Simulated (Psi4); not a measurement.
**PF3 (SMILES FP(F)F): DSD-PBEP86/6-311+G(d,p) (density fitting for correlation)**

Aim: the energy change on altering one bond length of PF3 at DSD-PBEP86/6-311+G** (density fitting for correlation), from 2 runs. 

The results are computed with Psi4 1.11.

1 further run of the same task is left out (set aside as unsound or not needed).

## 1. The molecule

PF3: 4 atoms, total charge 0, spin state singlet. As SMILES, `FP(F)F`. The shape is that of a PBE0-D4/def2-TZVP optimisation.

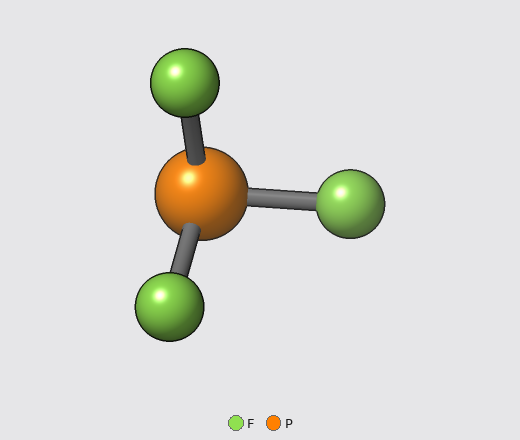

The structure, seen from a chosen angle (fluorine green, phosphorus orange).

## 2. A single-point energy at DSD-PBEP86/6-311+G(d,p) (density fitting for correlation)

The input, job.inp:

```
memory 1.6 GB

molecule geom {
  0 1
  F      1.57678748    -1.25326637     1.65256550
  P     -0.56219352     0.59450784     0.74133956
  F     -2.00670017    -1.31619425    -1.01459396
  F      0.99210622     1.97514175    -1.37950007
  units bohr
  symmetry c1
}

set basis 6-311+G**
set puream true
set e_convergence 1e-09
set d_convergence 1e-08
set scf_type pk
set dft_radial_points 99
set dft_spherical_points 590
set num_frozen_docc 8

e, wfn = energy('dsd-pbep86', return_wfn=True)
print_variables()
```

Run with:

```bash
$ psi4 job.inp job.out -n 1
```

job.out:

```text
[...]
  Running in c1 symmetry.
[...]
  Nuclear repulsion =  190.762092295132391
[...]
  Multiplicity = 1
[...]
  Nalpha       = 21
  Nbeta        = 21
[...]
    Number of basis functions: 96
[...]
   @RKS iter   1:  -639.85605114786324   -4.00794e-01   5.40841e-03 ADIIS/DIIS
[...]
   @RKS iter  10:  -639.93451688880714   -8.18545e-12   8.58776e-09 DIIS
[...]
    Orbital Energies [Eh]
    ---------------------
    Doubly Occupied:
       1A    -79.125281     2A    -25.785396     3A    -25.785387
       4A    -25.785367     5A     -7.342345     6A     -5.325861
       7A     -5.325860     8A     -5.320878     9A     -1.570712
      10A     -1.515033    11A     -1.515010    12A     -0.854945
      13A     -0.728023    14A     -0.728017    15A     -0.700977
      16A     -0.656399    17A     -0.656397    18A     -0.613042
      19A     -0.613032    20A     -0.599516    21A     -0.432114
[...]
  @RKS Final Energy:  -639.93451688880714
   => Energetics <=
    Nuclear Repulsion Energy =            190.7620922951323905
    One-Electron Energy =               -1268.3726800801757690
    Two-Electron Energy =                 453.2176536250743766
    DFT Exchange-Correlation Energy =     -15.5415827288380530
    Empirical Dispersion Energy =           0.0000000000000000
    VV10 Nonlocal Energy =                  0.0000000000000000
    Total Energy =                       -639.9345168888071385
[...]
 Multipole Moments:
 ------------------------------------------------------------------------------------
     Multipole            Electronic (a.u.)      Nuclear  (a.u.)        Total (a.u.)
 ------------------------------------------------------------------------------------
 L = 1.  Multiply by 2.5417464519 to convert [e a0] to [Debye]
 Dipole X            :         -0.1544456           -0.1588038           -0.3132495
 Dipole Y            :          0.1634798            0.1679184            0.3313982
 Dipole Z            :          0.2038915            0.2094209            0.4133124
 Magnitude           :                                                    0.6154487
[...]
```

Run time: 5.7 s. Hardware: 1 thread of Intel Xeon 6975P-C (Granite Rapids), shared host; peak memory 0.85 GiB.

## 3. The distorted shape

The input, f3p.xyz:

```xyz
4
F3P
F      0.423128    -1.028519     1.435680
P     -0.708772    -0.050719     0.953480
F     -1.473172    -1.061819     0.024280
F      0.525000     1.045200    -0.730000
```

The input, run.py:

```python
import numpy as np
from ase.calculators.psi4 import Psi4
from ase.io import read

mol = read('f3p.xyz')
calc = Psi4(atoms=mol, method='dsd-pbep86', basis='6-311+G**', memory='1600MB', num_threads=1, charge=0, multiplicity=1, label='psi4-calc')
calc.psi4.set_options({'puream': True, 'e_convergence': 1e-09, 'd_convergence': 1e-08, 'scf_type': 'pk', 'dft_radial_points': 99, 'dft_spherical_points': 590, 'num_frozen_docc': 8})
mol.calc = calc

print(f'energy: {mol.get_potential_energy():.6f} eV')
```

Run with:

```bash
$ python run.py
```

psi4-calc.dat:

```text
[...]
  Running in c1 symmetry.
[...]
  Nuclear repulsion =  167.921158378074722
[...]
  Multiplicity = 1
[...]
  Nalpha       = 21
  Nbeta        = 21
[...]
    Number of basis functions: 96
[...]
   @RKS iter   1:  -639.64155096320610   -7.47269e-01   6.93568e-03 ADIIS/DIIS
[...]
   @RKS iter  14:  -639.81655061798756   -1.02318e-12   2.55119e-09 DIIS
[...]
    Orbital Energies [Eh]
    ---------------------
    Doubly Occupied:
       1A    -79.200403     2A    -25.843456     3A    -25.843428
       4A    -25.643229     5A     -7.413171     6A     -5.395815
       7A     -5.394206     8A     -5.391685     9A     -1.604480
      10A     -1.565748    11A     -1.302785    12A     -0.887667
      13A     -0.762830    14A     -0.733706    15A     -0.720425
      16A     -0.676731    17A     -0.658333    18A     -0.562719
      19A     -0.466659    20A     -0.466655    21A     -0.436367
[...]
  @RKS Final Energy:  -639.81655061798756
   => Energetics <=
    Nuclear Repulsion Energy =            167.9211583780747219
    One-Electron Energy =               -1222.5117592637800499
    Two-Electron Energy =                 430.2583652280144975
    DFT Exchange-Correlation Energy =     -15.4843149602968122
    Empirical Dispersion Energy =           0.0000000000000000
    VV10 Nonlocal Energy =                  0.0000000000000000
    Total Energy =                       -639.8165506179875592
[...]
 Multipole Moments:
 ------------------------------------------------------------------------------------
     Multipole            Electronic (a.u.)      Nuclear  (a.u.)        Total (a.u.)
 ------------------------------------------------------------------------------------
 L = 1.  Multiply by 2.5417464519 to convert [e a0] to [Debye]
 Dipole X            :         -1.0857943           -0.2136875           -1.2994818
 Dipole Y            :         -0.7143925            0.1191671           -0.5952254
 Dipole Z            :          1.4758982            0.2843096            1.7602078
 Magnitude           :                                                    2.2674386
[...]
```

On the terminal:

```text
energy: -17421.263785 eV
```

Wall time 6.3 s (1 thread of Intel Xeon 6975P-C (Granite Rapids), shared host); peak memory 0.83 GiB.

## 4. Results

At DSD-PBEP86/6-311+G** (density fitting for correlation), 8 core orbitals frozen:

```
                                                         quantity          value
                                        first shape: total energy  -640.31663 Eh
                   first shape: HOMO energy (SCF part's orbitals)      -11.76 eV
                   first shape: LUMO energy (SCF part's orbitals)        1.10 eV
                 first shape: HOMO–LUMO gap (SCF part's orbitals)       12.86 eV
                                    distorted shape: total energy  -640.21964 Eh
               distorted shape: HOMO energy (SCF part's orbitals)      -11.87 eV
               distorted shape: LUMO energy (SCF part's orbitals)       -2.18 eV
             distorted shape: HOMO–LUMO gap (SCF part's orbitals)        9.69 eV
energy change with the P2–F4 bond stretched from 1.572 to 2.357 Å       2.639 eV
```

What this shows: With the P2–F4 bond stretched from 1.572 to 2.357 Å the energy rises by 2.64 eV (255 kJ/mol). The first shape isn't relaxed at this level, so the change isn't measured from a minimum.
